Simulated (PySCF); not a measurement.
# C₃H₉FGeO: a tour of settings

Aim: see how C₃H₉FGeO (`C[C@@H](CF)[O][GeH3]`) answers to the choice of functional, basis, grid and SCF options, and what happens with inputs that are wrong on purpose.

Programs: PySCF 2.14.0, with density-fitted response routines of our own. Each step states its level of theory. These are calculated values for one molecule, in the gas phase or a continuum, unless marked as measured. Atoms are numbered from 0 throughout.

**1. The molecule as given**

15 atoms, charge 0, multiplicity 1; geometry from: GFN2-xTB.

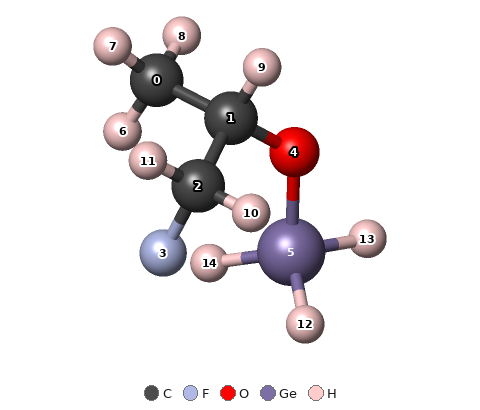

The starting geometry (carbon dark grey, fluorine light blue, oxygen red, germanium purple, hydrogen pink), atoms numbered; sticks join atoms by distance.

**2. Excited states and response: B97-D/def2-SVPD**

The job: settings as JSON, then the geometry in Å.

```
{"job": {"kind": "uv", "xc": "B97-D", "basis": "def2-SVPD", "nstates": 6, "ntriplets": 5, "tda": false, "scf": {"max_cycle": 8}}, "charge": 0, "multiplicity": 1}
C     -1.018417     1.043377     0.905200
C     -0.539554    -0.382122     0.642645
C     -1.005684    -0.858399    -0.731836
F     -0.413257    -0.067438    -1.696476
O      0.848576    -0.490731     0.769237
Ge     2.055292     0.000308    -0.420729
H     -0.659691     1.698687     0.113938
H     -2.104205     1.079947     0.940601
H     -0.617193     1.388838     1.853977
H     -0.974631    -1.060828     1.391561
H     -0.673316    -1.882017    -0.922246
H     -2.087612    -0.765882    -0.850248
H      2.086683    -0.964250    -1.570084
H      3.264566    -0.137142     0.442584
H      1.834030     1.405644    -0.890035
```

Method: TDDFT B97-D/def2-SVPD, vertical, gas phase, core orbitals frozen in the response.

Launch:

```bash
$ OMP_NUM_THREADS=1 python probes_run.py task.json out
```

One launch serves the whole session: the jobs run in the order shown.

Log:

```text
final grid: 117824 points
cycle   1  E = -2372.0201900153  dE = -1.042e-01  |g| = 9.268e-01  |ddm| = 5.350e+00
cycle   2  E = -2371.1494853363  dE =  8.707e-01  |g| = 2.226e+00  |ddm| = 4.878e+00
cycle   3  E = -2372.1642044332  dE = -1.015e+00  |g| = 3.007e-01  |ddm| = 4.139e+00
cycle   4  E = -2372.1803838204  dE = -1.618e-02  |g| = 1.422e-01  |ddm| = 5.218e-01
cycle   5  E = -2372.1837699960  dE = -3.386e-03  |g| = 4.416e-02  |ddm| = 1.626e-01
cycle   6  E = -2372.1840888907  dE = -3.189e-04  |g| = 1.215e-02  |ddm| = 5.248e-02
cycle   7  E = -2372.1841189926  dE = -3.010e-05  |g| = 1.800e-03  |ddm| = 1.851e-02
cycle   8  E = -2372.1841195530  dE = -5.604e-07  |g| = 7.750e-04  |ddm| = 3.531e-03
SCF not converged, last energy = -2372.1841195530
```

Wall time 56 s (1 thread, shared host).

Why it failed: The cap of 8 cycles ended the SCF at a gradient of 7.7e-04. Cure: raise the cap. Numbers printed on the way are no properties of the molecule.

**3. J couplings: HF/pcSseg-1**

Settings changed since step 2:

```diff
@@ -1,2 +1,2 @@
-{"job": {"kind": "uv", "xc": "B97-D", "basis": "def2-SVPD", "nstates": 6, "ntriplets": 5, "tda": false, "scf": {"max_cycle": 8}}, "charge": 0, "multiplicity": 1}
+{"job": {"kind": "j", "xc": "HF", "basis": "pcSseg-1", "scf": {"aux": "def2-universal-jkfit"}}, "charge": 0, "multiplicity": 1}
 C     -1.018417     1.043377     0.905200
```

With the program's defaults for keys left out, this is: HF/pcSseg-1 indirect spin-spin coupling, non-relativistic, gas phase.

Log:

```text
final grid: 117824 points
cycle   1  E = -2368.0759339014  dE =  1.600e-01  |g| = 8.750e-01  |ddm| = 3.258e+00
cycle   2  E = -2368.1768974375  dE = -1.010e-01  |g| = 5.555e-01  |ddm| = 7.433e-01
cycle   3  E = -2368.2203808543  dE = -4.348e-02  |g| = 7.143e-02  |ddm| = 3.291e-01
cycle   4  E = -2368.2218428967  dE = -1.462e-03  |g| = 1.984e-02  |ddm| = 7.840e-02
cycle   5  E = -2368.2219395029  dE = -9.661e-05  |g| = 5.662e-03  |ddm| = 2.353e-02
cycle   6  E = -2368.2219469385  dE = -7.436e-06  |g| = 1.314e-03  |ddm| = 5.668e-03
cycle   7  E = -2368.2219475721  dE = -6.336e-07  |g| = 4.792e-04  |ddm| = 1.958e-03
cycle   8  E = -2368.2219476636  dE = -9.145e-08  |g| = 1.157e-04  |ddm| = 7.915e-04
cycle   9  E = -2368.2219476710  dE = -7.394e-09  |g| = 3.818e-05  |ddm| = 2.015e-04
cycle  10  E = -2368.2219476714  dE = -4.643e-10  |g| = 1.010e-05  |ddm| = 4.725e-05
converged SCF energy = -2368.2219476714

Indirect spin-spin couplings (Hz)
  i      j    bonds     total        FC       PSO       DSO        SD
  0 C    1 C    1     73.839    74.186    -0.628     0.280         -
  0 C    2 C    2     -4.749    -4.667    -0.133     0.052         -
  0 C    3 F    3      4.234     4.909    -0.758     0.119    -0.035
  0 C    4 O    2     -2.888    -3.194     0.347    -0.041         -
  0 C    6 H    1    167.617   165.677     1.055     0.885         -
  0 C    7 H    1    164.416   162.428     1.224     0.763         -
  0 C    8 H    1    169.166   167.299     1.083     0.785         -
  0 C    9 H    2     -9.182    -9.109    -0.027    -0.046         -
  0 C   10 H    3      6.646     6.700     0.360    -0.413         -
  0 C   11 H    3      1.669     1.572    -0.018     0.115         -
  0 C   13 H    4     -0.513    -0.257     0.167    -0.423         -
  1 C    2 C    1     76.450    77.106    -0.993     0.338         -
  1 C    3 F    2     22.308    19.378     1.059     0.242     1.630
  1 C    4 O    1     -8.270    -7.801    -0.248    -0.222         -
  1 C    6 H    2    -13.036   -13.131    -0.078     0.172         -
  1 C    7 H    2     -7.401    -7.487     0.004     0.081         -
  1 C    8 H    2    -12.231   -12.294    -0.042     0.105         -
  1 C    9 H    1    192.702   191.295     0.065     1.343         -
  1 C   10 H    2     -8.841    -8.825    -0.161     0.145         -
  1 C   11 H    2     -4.457    -4.454    -0.107     0.105         -
  1 C   12 H    3     -1.195    -1.006     0.106    -0.295         -
  1 C   13 H    3      4.324     4.738     0.279    -0.693         -
  1 C   14 H    3     -0.772    -0.664     0.020    -0.127         -
  2 C    3 F    1    -49.300  -103.389    30.798     0.988    22.303
  2 C    4 O    2     -0.843    -1.103     0.313    -0.053         -
  2 C    6 H    3      3.902     3.866    -0.119     0.156         -
  2 C    7 H    3      1.453     1.451    -0.138     0.140         -
  2 C    8 H    3      8.935     8.963     0.328    -0.356         -
  2 C    9 H    2     -2.660    -2.710    -0.109     0.159         -
  2 C   10 H    1    194.280   193.330    -0.235     1.185         -
  2 C   11 H    1    190.956   190.054    -0.221     1.123         -
  2 C   12 H    4      0.240     0.136    -0.065     0.169         -
  2 C   13 H    4     -0.890    -0.417     0.231    -0.704         -
  3 F    4 O    3      2.209     1.194     1.029    -0.087     0.073
  3 F    6 H    4     -0.189    -0.748    -1.104     1.739    -0.077
  3 F    8 H    4     -1.138    -0.888     1.023    -1.089    -0.183
  3 F    9 H    3     36.155    37.644     0.809    -1.723    -0.575
  3 F   10 H    2     55.283    51.330     8.567    -0.392    -4.222
  3 F   11 H    2     53.250    48.769     9.084    -0.623    -3.980
  3 F   12 H    5     24.627    24.184    -1.805     1.890     0.358
  3 F   13 H    5     16.405    19.092     0.825    -3.520     0.007
  3 F   14 H    5     19.146    18.905    -1.519     1.546     0.216
  4 O    6 H    3     -0.903    -0.724    -0.070    -0.109         -
  4 O    7 H    3     -7.252    -7.352    -0.064     0.164         -
  4 O    8 H    3     -1.216    -1.030    -0.011    -0.175         -
  4 O    9 H    2     -6.862    -6.217    -0.506    -0.139         -
  4 O   10 H    3     -0.982    -0.758    -0.066    -0.158         -
  4 O   11 H    3     -4.317    -4.389    -0.110     0.182         -
  4 O   12 H    2     -6.629    -6.945    -0.076     0.392         -
  4 O   13 H    2    -14.299   -14.278    -0.138     0.117         -
  4 O   14 H    2     -4.903    -5.258    -0.068     0.422         -
  6 H    7 H    2    -25.769   -25.869     2.245    -2.144         -
  6 H    8 H    2    -26.333   -26.506     2.173    -2.000         -
  6 H    9 H    3     13.995    14.219     2.241    -2.464         -
  6 H   10 H    4     -1.042    -0.862     1.483    -1.663         -
  6 H   11 H    4     -0.382    -0.468     0.149    -0.063         -
  6 H   12 H    5     -1.201    -0.107     0.411    -1.505         -
  6 H   13 H    5     -1.433    -0.050     0.485    -1.869         -
  6 H   14 H    5      1.156    -0.303    -1.680     3.139         -
  7 H    8 H    2    -25.851   -25.835     2.405    -2.421         -
  7 H    9 H    3      3.126     2.988     0.089     0.050         -
  7 H   10 H    4     -0.325    -0.178     1.252    -1.400         -
  7 H   11 H    4      0.260    -0.085    -1.190     1.535         -
  7 H   12 H    5     -0.873    -0.233     0.961    -1.601         -
  7 H   13 H    5     -0.785     0.039     0.989    -1.813         -
  7 H   14 H    5     -0.298    -0.421     0.636    -0.513         -
  8 H    9 H    3      4.407     4.291     0.308    -0.191         -
  8 H   10 H    4      1.659     1.866     1.580    -1.787         -
  8 H   11 H    4     -0.225    -0.104     1.311    -1.432         -
  8 H   12 H    5     -1.322    -0.073     0.967    -2.216         -
  8 H   13 H    5     -0.363     0.131     0.245    -0.738         -
  8 H   14 H    5      0.196    -0.144    -0.093     0.433         -
  9 H   10 H    3      2.644     2.347     0.044     0.253         -
  9 H   11 H    3      0.901     0.726     0.223    -0.048         -
  9 H   12 H    4     -0.767    -0.196     0.950    -1.521         -
  9 H   13 H    4     -1.191    -0.420     1.001    -1.772         -
  9 H   14 H    4     -0.424     0.343     1.291    -2.058         -
 10 H   11 H    2    -19.377   -19.412     2.014    -1.979         -
 10 H   12 H    5      0.699    -0.292    -0.980     1.971         -
 10 H   13 H    5     -1.485    -0.032     0.662    -2.114         -
 10 H   14 H    5     -0.962    -0.038     0.853    -1.777         -
 11 H   12 H    5     -0.510    -0.460     1.027    -1.077         -
 11 H   13 H    5     -0.906     0.312     1.193    -2.412         -
 11 H   14 H    5     -0.259    -0.017     0.940    -1.182         -
 12 H   13 H    2     11.046    14.922     1.164    -5.040         -
 12 H   14 H    2      8.845    12.655     1.050    -4.860         -
 13 H   14 H    2      9.938    14.014     1.219    -5.295         -
```

It took 40 s on 1 thread, shared host.

This basis has no tight s functions, so the Fermi-contact terms are rough.

A choice of the couplings up to four bonds, sorted by the number of bonds, with means over like pairs; isotopes 13C, 19F, 1H, 17O:

| pair | bonds | J (Hz) | Fermi contact (Hz) | dihedral (°) |
| --- | --- | --- | --- | --- |
| C2–H10 | 1 | 194.3 | 193.3 | – |
| C1–H9 | 1 | 192.7 | 191.3 | – |
| C2–H11 | 1 | 191.0 | 190.1 | – |
| C0–H6 | 1 | 167.1 | 165.1 | – |
| C1–C2 | 1 | 76.5 | 77.1 | – |
| C0–C1 | 1 | 73.8 | 74.2 | – |
| C2–F3 | 1 | -49.3 | -103.4 | – |
| C1–O4 | 1 | -8.3 | -7.8 | – |
| F3–H10 | 2 | 55.3 | 51.3 | – |
| F3–H11 | 2 | 53.2 | 48.8 | – |
| H6–H7 | 2 | -26.0 | -26.1 | – |
| C1–F3 | 2 | 22.3 | 19.4 | – |
| H10–H11 | 2 | -19.4 | -19.4 | – |
| C1–H6 | 2 | -10.9 | -11.0 | – |
| H12–H13 | 2 | 9.9 | 13.9 | – |
| C0–H9 | 2 | -9.2 | -9.1 | – |
| C1–H10 | 2 | -8.8 | -8.8 | – |
| F3–H9 | 3 | 36.2 | 37.6 | -177 |
| H6–H9 | 3 | 7.2 | 7.2 | – |
| C0–H10 | 3 | 6.6 | 6.7 | -180 |
| C2–H6 | 3 | 4.8 | 4.8 | – |
| O4–H11 | 3 | -4.3 | -4.4 | -179 |
| C0–F3 | 3 | 4.2 | 4.9 | 64 |
| O4–H6 | 3 | -3.1 | -3.0 | – |
| H9–H10 | 3 | 2.6 | 2.3 | -60 |
| F3–O4 | 3 | 2.2 | 1.2 | -61 |

The spin-dipole term was solved for some atoms only; pairs without it lack that part.

The response was solved for the nuclei of C, F, H alone, so couplings that need other nuclei can be missing.

Quadrupole couplings from the field gradients of the same density:

| atom | isotope | eQq/h (MHz) | η |
| --- | --- | --- | --- |
| Ge5 | 73Ge | -77.4 | 0.03 |
| O4 | 17O | -11.1 | 0.55 |

**4. Indirect couplings: PBE0/def2-SVP**

Settings changed since step 3:

```diff
@@ -1,2 +1,2 @@
-{"job": {"kind": "j", "xc": "HF", "basis": "pcSseg-1", "scf": {"aux": "def2-universal-jkfit"}}, "charge": 0, "multiplicity": 1}
+{"job": {"kind": "j", "xc": "PBE0", "basis": "def2-SVP", "scf": {"level_shift": 0.1}, "grid": 1}, "charge": 0, "multiplicity": 1}
 C     -1.018417     1.043377     0.905200
```

With the program's defaults for keys left out, this is: PBE0/def2-SVP indirect spin-spin coupling, non-relativistic, gas phase.

Log:

```text
final grid: 55688 points
cycle   1  E = -2370.6016673630  dE = -2.131e-02  |g| = 8.577e-01  |ddm| = 3.701e+00
cycle   2  E = -2370.5109619037  dE =  9.071e-02  |g| = 1.137e+00  |ddm| = 1.633e+00
cycle   3  E = -2370.7304164516  dE = -2.195e-01  |g| = 1.016e-01  |ddm| = 8.242e-01
cycle   4  E = -2370.7322711441  dE = -1.855e-03  |g| = 3.326e-02  |ddm| = 1.224e-01
cycle   5  E = -2370.7324743140  dE = -2.032e-04  |g| = 7.669e-03  |ddm| = 3.598e-02
cycle   6  E = -2370.7324838680  dE = -9.554e-06  |g| = 3.414e-03  |ddm| = 8.582e-03
cycle   7  E = -2370.7324859383  dE = -2.070e-06  |g| = 6.977e-04  |ddm| = 2.478e-03
cycle   8  E = -2370.7324860377  dE = -9.939e-08  |g| = 1.626e-04  |ddm| = 7.443e-04
cycle   9  E = -2370.7324860433  dE = -5.578e-09  |g| = 3.930e-05  |ddm| = 2.011e-04
cycle  10  E = -2370.7324860436  dE = -3.656e-10  |g| = 1.139e-05  |ddm| = 6.778e-05
level shift removed, Fock matrix diagonalised once more
converged SCF energy = -2370.7324860436

Indirect spin-spin couplings (Hz)
  i      j    bonds     total        FC       PSO       DSO        SD
  0 C    1 C    1     87.267    87.607    -0.627     0.287         -
  0 C    2 C    2     -2.064    -2.019    -0.099     0.054         -
  0 C    3 F    3     11.931    12.708    -0.893     0.124    -0.008
  0 C    4 O    2     -4.576    -4.871     0.337    -0.042         -
  0 C    6 H    1    164.891   163.221     0.741     0.930         -
  0 C    7 H    1    162.203   160.503     0.892     0.808         -
  0 C    8 H    1    173.559   171.958     0.772     0.828         -
  0 C    9 H    2     -4.796    -4.784     0.022    -0.034         -
  0 C   10 H    3      6.214     6.316     0.306    -0.409         -
  0 C   11 H    3      1.228     1.074     0.035     0.119         -
  0 C   13 H    4     -0.405    -0.115     0.132    -0.422         -
  1 C    2 C    1     88.004    88.636    -0.975     0.343         -
  1 C    3 F    2     36.057    33.188     1.164     0.253     1.452
  1 C    4 O    1     15.232    15.715    -0.258    -0.225         -
  1 C    6 H    2     -9.002    -9.129    -0.056     0.182         -
  1 C    7 H    2     -3.133    -3.292     0.073     0.086         -
  1 C    8 H    2     -8.119    -8.230    -0.001     0.112         -
  1 C    9 H    1    188.158   186.970    -0.195     1.383         -
  1 C   10 H    2     -4.956    -4.994    -0.115     0.154         -
  1 C   11 H    2     -0.217    -0.276    -0.052     0.111         -
  1 C   12 H    3     -0.972    -0.754     0.075    -0.293         -
  1 C   13 H    3      5.379     5.888     0.181    -0.690         -
  1 C   14 H    3     -0.402    -0.281     0.004    -0.125         -
  2 C    3 F    1   -278.431  -326.429    28.456     1.040    18.502
  2 C    4 O    2     -2.053    -2.306     0.307    -0.054         -
  2 C    6 H    3      3.638     3.562    -0.086     0.162         -
  2 C    7 H    3      0.795     0.745    -0.093     0.142         -
  2 C    8 H    3      9.076     9.147     0.281    -0.352         -
  2 C    9 H    2      2.588     2.430    -0.006     0.163         -
  2 C   10 H    1    199.049   198.310    -0.495     1.233         -
  2 C   11 H    1    196.969   196.295    -0.500     1.174         -
  2 C   12 H    4      0.547     0.429    -0.054     0.171         -
  2 C   13 H    4     -0.883    -0.341     0.160    -0.703         -
  3 F    4 O    3      2.669     1.177     1.486    -0.093     0.100
  3 F    6 H    4      1.291     0.536    -0.886     1.747    -0.105
  3 F    7 H    4      0.252    -0.285     1.115    -0.293    -0.285
  3 F    8 H    4      0.512     0.867     0.868    -1.075    -0.147
  3 F    9 H    3     36.025    37.456     0.534    -1.694    -0.272
  3 F   10 H    2     59.859    53.779     9.475    -0.310    -3.085
  3 F   11 H    2     60.861    54.263    10.000    -0.543    -2.858
  3 F   12 H    5     29.014    28.426    -1.620     1.890     0.319
  3 F   13 H    5     21.285    24.328     0.461    -3.519     0.014
  3 F   14 H    5     23.664    23.294    -1.324     1.538     0.156
  4 O    6 H    3     -1.482    -1.292    -0.076    -0.114         -
  4 O    7 H    3     -7.860    -7.991    -0.030     0.162         -
  4 O    8 H    3     -1.543    -1.351    -0.016    -0.177         -
  4 O    9 H    2    -11.908   -11.231    -0.536    -0.141         -
  4 O   10 H    3     -1.231    -1.002    -0.067    -0.162         -
  4 O   11 H    3     -3.624    -3.737    -0.065     0.178         -
  4 O   12 H    2     -5.298    -5.582    -0.104     0.388         -
  4 O   13 H    2    -20.745   -20.720    -0.143     0.118         -
  4 O   14 H    2     -3.149    -3.475    -0.091     0.417         -
  6 H    7 H    2    -12.399   -12.216     1.885    -2.068         -
  6 H    8 H    2    -12.408   -12.327     1.841    -1.922         -
  6 H    9 H    3      8.842     9.514     1.767    -2.438         -
  6 H   10 H    4     -0.863    -0.417     1.206    -1.652         -
  6 H   12 H    5     -1.284    -0.052     0.275    -1.506         -
  6 H   13 H    5     -1.586    -0.027     0.309    -1.868         -
  6 H   14 H    5      1.782    -0.009    -1.339     3.130         -
  7 H    8 H    2    -12.623   -12.292     2.016    -2.346         -
  7 H    9 H    3      1.665     1.454     0.137     0.074         -
  7 H   11 H    4      0.777     0.182    -0.945     1.540         -
  7 H   12 H    5     -0.965    -0.139     0.772    -1.598         -
  7 H   13 H    5     -1.022     0.014     0.773    -1.809         -
  8 H    9 H    3      2.816     2.683     0.302    -0.169         -
  8 H   10 H    4      1.175     1.646     1.306    -1.777         -
  8 H   12 H    5     -1.522    -0.039     0.729    -2.212         -
  8 H   13 H    5     -0.456     0.102     0.179    -0.737         -
  8 H   14 H    5      0.363    -0.044    -0.031     0.438         -
  9 H   10 H    3      1.775     1.395     0.102     0.278         -
  9 H   11 H    3      0.348     0.130     0.238    -0.021         -
  9 H   12 H    4     -0.961    -0.196     0.749    -1.514         -
  9 H   13 H    4     -1.202    -0.205     0.768    -1.765         -
  9 H   14 H    4     -0.497     0.549     1.005    -2.050         -
 10 H   11 H    2     -8.676    -8.380     1.591    -1.887         -
 10 H   12 H    5      1.181    -0.046    -0.747     1.974         -
 10 H   13 H    5     -1.671    -0.010     0.451    -2.112         -
 10 H   14 H    5     -1.131    -0.018     0.658    -1.771         -
 11 H   12 H    5     -0.410    -0.178     0.837    -1.069         -
 11 H   13 H    5     -1.160     0.347     0.900    -2.407         -
 11 H   14 H    5     -0.407     0.003     0.765    -1.176         -
 12 H   13 H    2     10.064    14.380     0.703    -5.020         -
 12 H   14 H    2      9.028    13.257     0.610    -4.838         -
 13 H   14 H    2      8.774    13.322     0.727    -5.275         -
```

Run time: 50 s. Hardware: 1 thread, shared host.

This basis has no tight s functions, so the Fermi-contact terms are rough.

In short: J(C2,F3) -278.4 Hz, J(C2,H10) 199.0 Hz, J(C2,H11) 197.0 Hz (means over like pairs).

(Part 1 of 2 ends here.)
